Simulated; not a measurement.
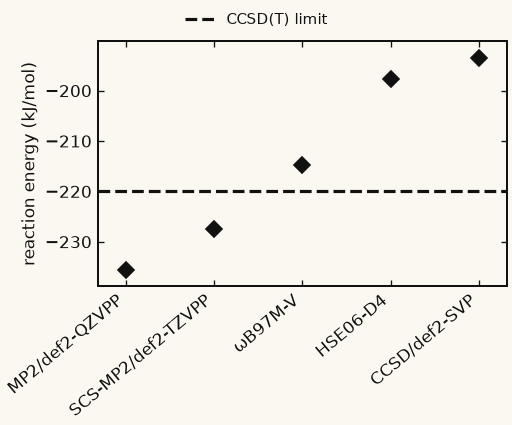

Electronic reaction energy of CH₅AlClFOSi (O[Si](F)([AlH2])CCl) + C₄H₉F (CC(C)CF) → C₄H₁₁Al (CC(C)[CH2][AlH2]) + CH₃ClF₂OSi (O[Si](F)(F)CCl) (SMILES in brackets) at several levels (functionals in def2-TZVPP unless a basis is named), isolated molecules at PBE0-D4 triple-zeta geometries, minima by their frequencies, no zero-point or thermal terms. The line is frozen-core CCSD(T) at the basis limit (MP2 extrapolated from triple and quadruple zeta, plus CCSD(T) less MP2 in a smaller set). The distance of MP2/def2-QZVPP, SCS-MP2/def2-TZVPP and CCSD/def2-SVP to the limit includes basis error.

> What do zero-point energy and temperature add?

Zero-point change −4.7 kJ/mol; at 298.15 K and 1 bar the CCSD(T) limit plus thermal terms gives an enthalpy of reaction of −224.2 and a free energy of −226.1 kJ/mol (harmonic PBE0-D4 modes, ideal gas).

> Which level comes closest to the line (CCSD(T) limit), and which misses most?

Closest ωB97M-V (−214.8 kJ/mol), against −219.9 kJ/mol; farthest CCSD/def2-SVP (−193.5 kJ/mol).

Caveats: one conformer of each flexible molecule.
